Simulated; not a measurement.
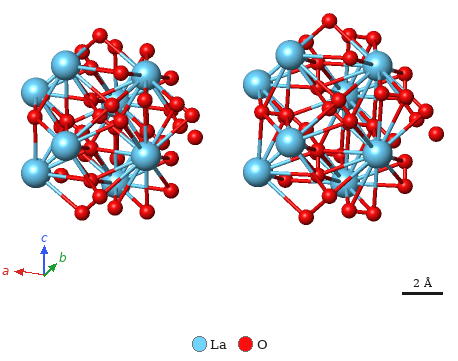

Two geometries of a crystal of LaO$_{6}$ (a generated structure, set up in Pm-3m) (coarse preliminary run), drawn at one scale. One is the start of a relaxation, the other its converged end. A ball-and-stick model of the atoms within 5.0 Å of the atom that moves most (axes of the cell of the calculation), seen from a free direction.

Computed with DFT PBE, scalar-relativistic, plane waves, PAW. (plane-wave cutoff 420 eV; k-point mesh 4 × 4 × 4; occupations gaussian; smearing width 0.1 eV; no spin polarisation; cell and atoms relaxed; force threshold 0.04 eV/Å; at most 70 steps)

Which one is relaxed?

Answer. The right one is the relaxed one. The largest moves relative to the cell, 0.28 Å, are those of O atoms. La stays in place. Cell: a = b = c 4.302 → 4.681 Å (+8.8 %). Volume +28.8 %. Some distances before and after: O–O 1.825 → 2.378 Å, O–O 1.722 → 1.318 Å, La–O 3.162 → 3.375 Å. New near contacts form: O–O (1.72 → 1.32 Å). Bond angles that change, for instance: La–O–La 148.4° → 157.5°, La–O–La 85.7° → 87.8°. The space group stays Pm-3m (No. 221). After 8 accepted moves (10 points after the start) the energy has fallen by 1312 meV per atom. The largest force component goes from 7.9 to 0.0055 eV/Å. Pressure: 36.07 GPa at the start and 0.13 GPa at the end. At 2 points the geometry stayed and the basis and grid were re-selected for the new cell (energy shift of 36.2 meV per atom at most each time).

Limits of the set-up: an odd number of electrons was run without spin polarisation, which fails if the electron would localise.

The PBE cell relaxation behind this (7 atoms in its input) needed 27 s of wall time on one thread of Arm Neoverse V1, with a peak memory of 0.36 GiB. Command: `dft run input.yaml --threads 1 --pin off --max-ram 2048MiB --backend cpu --events-out ev --progress --plain --runs-dir out`. The host was shared, and the program was a development build.
